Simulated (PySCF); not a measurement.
# H3PO3 (phosphonic acid): a chain of runs

Wanted: an energy scan (HF/DZVP2), then an energy scan (B1LYP-D3(0)/6-31++G**) of H3PO3 (phosphonic acid). The job is set up through a Python script.

Program for the calculation: PySCF 2.14.0.

## Step 1: The molecule

H3PO3 has 7 atoms, charge 0, and is taken as a singlet. SMILES: `O=[PH](O)O`. The coordinates come from a GFN2-xTB relaxation. This is one conformer, not always the lowest.

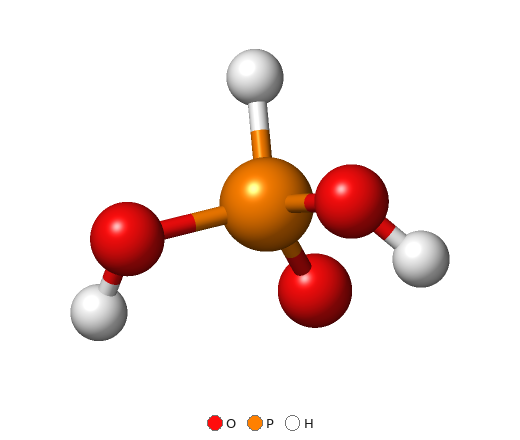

Viewed from a chosen angle; oxygen red, phosphorus orange, hydrogen white.

## Step 2: An energy scan at HF/DZVP2 (density fitting with cc-pvtz-jkfit) (run 1)

input.py

```python
import numpy
from pyscf import gto
from scipy.spatial.transform import Rotation

mol = gto.Mole()
mol.atom = [
    ('O', (-1.166760, -0.972120, 0.289670)),
    ('P', (-0.247900, 0.159060, 0.173780)),
    ('O', (1.173900, -0.105890, 0.843120)),
    ('O', (0.072280, 0.565900, -1.333200)),
    ('H', (-0.597130, 1.367840, 0.723420)),
    ('H', (1.172590, -0.987850, 1.215530)),
    ('H', (-0.406980, -0.026950, -1.912330)),
]
mol.basis = 'dzvp2'
mol.max_memory = 1860
mol.spin = 0
mol.verbose = 3
mol.build()

x0 = mol.atom_coords(unit='angstrom')
axis = x0[1] - x0[3]
r0 = -0.333  # dihedral 7-4-2-1 of the start, degrees
axis /= numpy.linalg.norm(axis)
dm = None
scan, good = [], []
for r in [0, 40, 80, 120, 160]:
    xyz = x0.copy()
    xyz[[0, 1, 2, 4, 5]] = Rotation.from_rotvec(axis * numpy.radians(r - r0)).apply(x0[[0, 1, 2, 4, 5]] - x0[1]) + x0[1]
    mol.set_geom_(xyz, unit='angstrom')
    mf = mol.RHF()
    mf = mf.density_fit(auxbasis='cc-pvtz-jkfit')
    mf.kernel(dm0=dm)
    dm = mf.make_rdm1()
    energy = mf.e_tot
    scan.append((r, energy))
    good.append(mf.converged)
    print('dihedral = %.1f deg   E = %.8f Eh   converged: %s' % (r, energy, good[-1]))

e0 = min(e for r, e in scan)
print('angle   E - Emin (kcal/mol)')
for r, e in scan:
    print('%6.3f %10.3f' % (r, (e - e0) * 627.5095))
```

Launch:

```console
OMP_NUM_THREADS=1 python input.py
```

What it wrote:

```text
converged SCF energy = -567.160895900964
dihedral = 0.0 deg   E = -567.16089590 Eh   converged: True
converged SCF energy = -567.158544199173
dihedral = 40.0 deg   E = -567.15854420 Eh   converged: True
converged SCF energy = -567.154756696149
dihedral = 80.0 deg   E = -567.15475670 Eh   converged: True
converged SCF energy = -567.152864254015
dihedral = 120.0 deg   E = -567.15286425 Eh   converged: True
converged SCF energy = -567.154747556352
dihedral = 160.0 deg   E = -567.15474756 Eh   converged: True
angle   E - Emin (kcal/mol)
 0.000      0.000
40.000      1.476
80.000      3.852
120.000      5.040
160.000      3.858
```

Wall time 6.3 s (1 thread of Intel Xeon at 2.50GHz (Skylake/Cascade Lake), shared host); peak memory 0.15 GiB.

The scan, from its lowest point:

| H7–O4–P2–O1 (°) | energy (kJ/mol) |
| --- | --- |
| 0.000 | 0.0 |
| 40.000 | 6.2 |
| 80.000 | 16.1 |
| 120.000 | 21.1 |
| 160.000 | 16.1 |

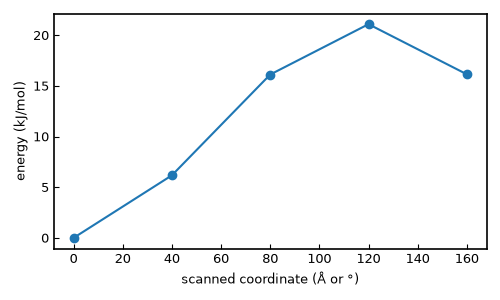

Energy along the scan.

## Step 3: An energy scan at B1LYP-D3(0)/6-31++G(d,p) (Cartesian functions) (run 2)

run.py

```python
import numpy
from pyscf import gto, dft
from scipy.spatial.transform import Rotation

mol = gto.Mole()
mol.atom = '''
O       -1.166760      -0.972120       0.289670
P       -0.247900       0.159060       0.173780
O        1.173900      -0.105890       0.843120
O        0.072280       0.565900      -1.333200
H       -0.597130       1.367840       0.723420
H        1.172590      -0.987850       1.215530
H       -0.406980      -0.026950      -1.912330
'''
mol.basis = '6-31++g**'
mol.cart = True
mol.verbose = 3
mol.max_memory = 1860
mol.charge = 0
mol.build()

x0 = mol.atom_coords(unit='angstrom')
axis = x0[1] - x0[3]
r0 = -0.333  # dihedral 7-4-2-1 of the start, degrees
axis /= numpy.linalg.norm(axis)

scan, good = [], []
for r in [0, 40, 80, 120, 160]:
    xyz = x0.copy()
    xyz[[0, 1, 2, 4, 5]] = Rotation.from_rotvec(axis * numpy.radians(r - r0)).apply(x0[[0, 1, 2, 4, 5]] - x0[1]) + x0[1]
    mol.set_geom_(xyz, unit='angstrom')
    mf = dft.RKS(mol)
    mf.xc = 'b1lyp'
    mf.disp = 'd3zero'
    mf.kernel()
    e_final = mf.e_tot
    scan.append((r, e_final))
    good.append(mf.converged)
    print('dihedral = %.1f deg   E = %.8f Eh   converged: %s' % (r, e_final, good[-1]))

e0 = min(e for r, e in scan)
print('angle   E - Emin (kcal/mol)')
for r, e in scan:
    print('%6.3f %10.3f' % (r, (e - e0) * 627.5095))
```

Launch:

```console
OMP_NUM_THREADS=1 python run.py
```

What it wrote:

```text
converged SCF energy = -568.813292533889
dihedral = 0.0 deg   E = -568.81329253 Eh   converged: True
converged SCF energy = -568.811141475669
dihedral = 40.0 deg   E = -568.81114148 Eh   converged: True
converged SCF energy = -568.807931303426
dihedral = 80.0 deg   E = -568.80793130 Eh   converged: True
converged SCF energy = -568.806411795227
dihedral = 120.0 deg   E = -568.80641180 Eh   converged: True
converged SCF energy = -568.808118613357
dihedral = 160.0 deg   E = -568.80811861 Eh   converged: True
angle   E - Emin (kcal/mol)
 0.000      0.000
40.000      1.350
80.000      3.364
120.000      4.318
160.000      3.247
```

Wall time 93 s (1 thread of Intel Xeon at 2.50GHz (Skylake/Cascade Lake), shared host); peak memory 0.47 GiB.

The scan, from its lowest point:

| H7–O4–P2–O1 (°) | energy (kJ/mol) |
| --- | --- |
| 0.000 | 0.0 |
| 40.000 | 5.6 |
| 80.000 | 14.1 |
| 120.000 | 18.1 |
| 160.000 | 13.6 |

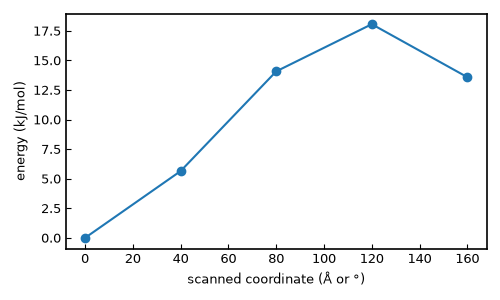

Energy along the scan.
